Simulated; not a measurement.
## Electronic structure of CH₃CaGa (SMILES [CaH][CH2][Ga]) in real space

Input

```
crystal:
  periodic: [false, false, false]
  atoms:
    - {symbol: C, position_ang: [1.152891, -0.911907, -0.333828]}
    - {symbol: Ca, position_ang: [-1.156329, -0.555300, -0.943607]}
    - {symbol: Ga, position_ang: [1.649919, -2.503572, 0.723429]}
    - {symbol: H, position_ang: [-2.491318, 0.941927, -0.676335]}
    - {symbol: H, position_ang: [1.701043, -0.896108, -1.293160]}
    - {symbol: H, position_ang: [1.355373, 0.037699, 0.193101]}
basis:
  gaussian:
    orbitals: def2-TZVPD
hamiltonian:
  xc: {name: PBE0}
output: {forces: true, orbitals: {seedname: orbitals}}
```

Run with:

```sh
dft run input.yaml --threads 2 --pin off --max-ram 4350MiB --events-out events.jsonl --progress --plain --runs-dir runs
```

Geometry: B3LYP-D3(BJ)/6-311G**.

Method: isolated molecule in a Gaussian basis; Kohn-Sham density functional theory, functional PBE0.

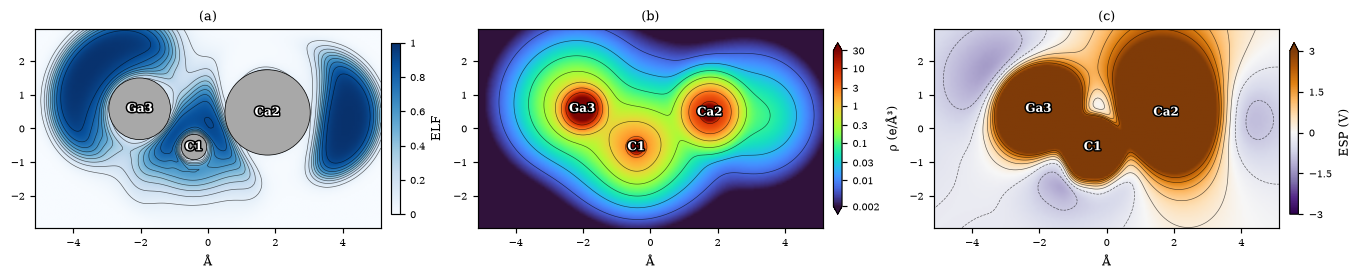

Figure 1. (a) electron localisation function; (b) total electron density; (c) electrostatic potential on the plane of atoms Ca2, C1 and Ga3. Grey discs cover the atomic cores in the ELF map.

**Interpret the plot.**

The section cuts through C, Ca and Ga sites. C–Ga (1.97 Å): ρ at the midpoint is about 0.74 e/Å³; the ELF peaks at about 0.90 in the valence shell of C, 0.7 Å from its nucleus, and is about 0.50 at the midpoint. C–Ca (2.41 Å): the density is about 0.32 e/Å³ at the midpoint; the ELF peaks at about 0.90 in the valence shell of C, 0.8 Å from its nucleus, and is about 0.25 at the midpoint. In this plane, outside the dense part of the molecule, the potential is most negative (−1.3 V) near C1.

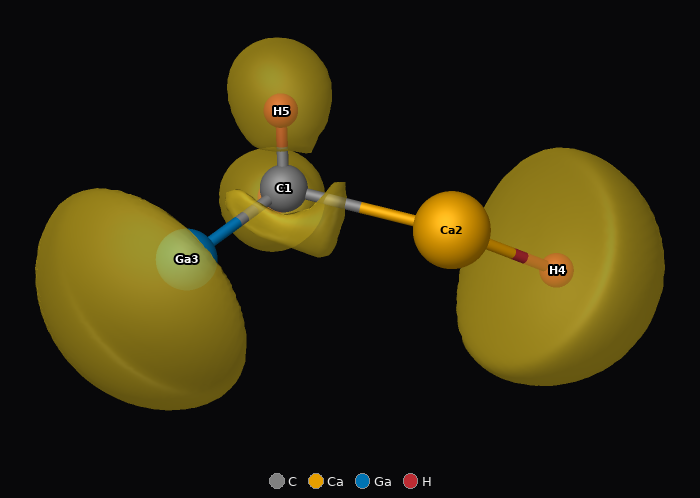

Figure 2. Isosurface of the electron localisation function at 0.85 (yellow), seen at an oblique angle. Core shells and regions of very low density are left out.

**Describe the localisation domains.**

At this value the surface marks out three regions around hydrogen nuclei, one lobe on Ga, pointing away from the bonds (lone pairs) and one region wrapped around C (its valence shell).

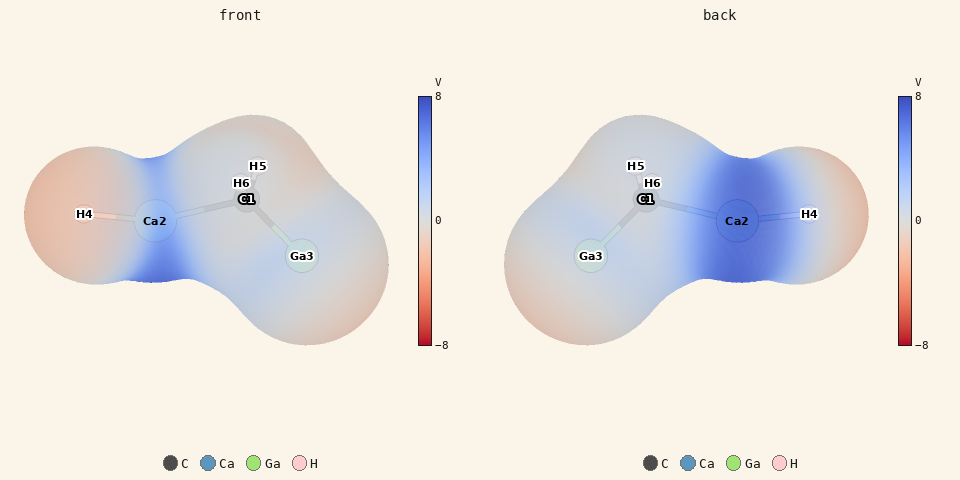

Figure 3. The molecular electrostatic potential painted on the density surface at 0.002 e/bohr³, seen from the front and from behind; red is negative and blue positive.

**Where is the surface potential most negative and most positive?**

The most negative region (about −1.9 V, or −44 kcal/mol for a unit charge) lies over H4, the most positive (about +6.9 V, or +159 kcal/mol for a unit charge) over Ca2.

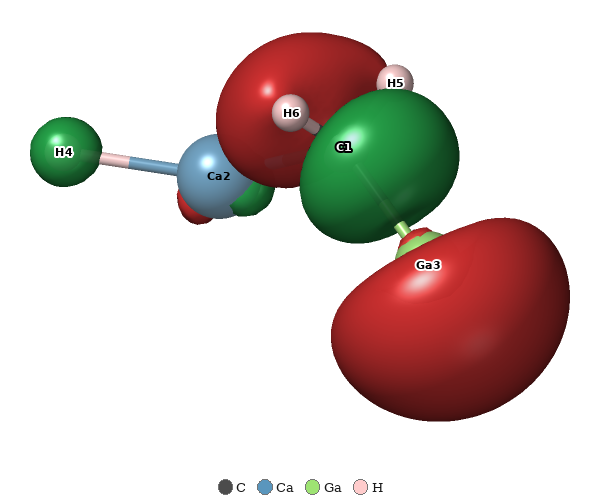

Figure 4. One frontier orbital at ±0.1 Å⁻³ᐟ² (green and red are the two phases), seen at a tilt.

**Which orbital is it: HOMO or LUMO?**

The HOMO, at −4.96 eV. Its weight (Hirshfeld) is mainly on Ga3 (about 55 %), C1 (about 30 %) and Ca2 (about 10 %).

Time and hardware: the run behind this (6 atoms in its input) took 4.8 s of wall time on 2 threads of Arm Neoverse V1. The host was shared, and the program was a development build.
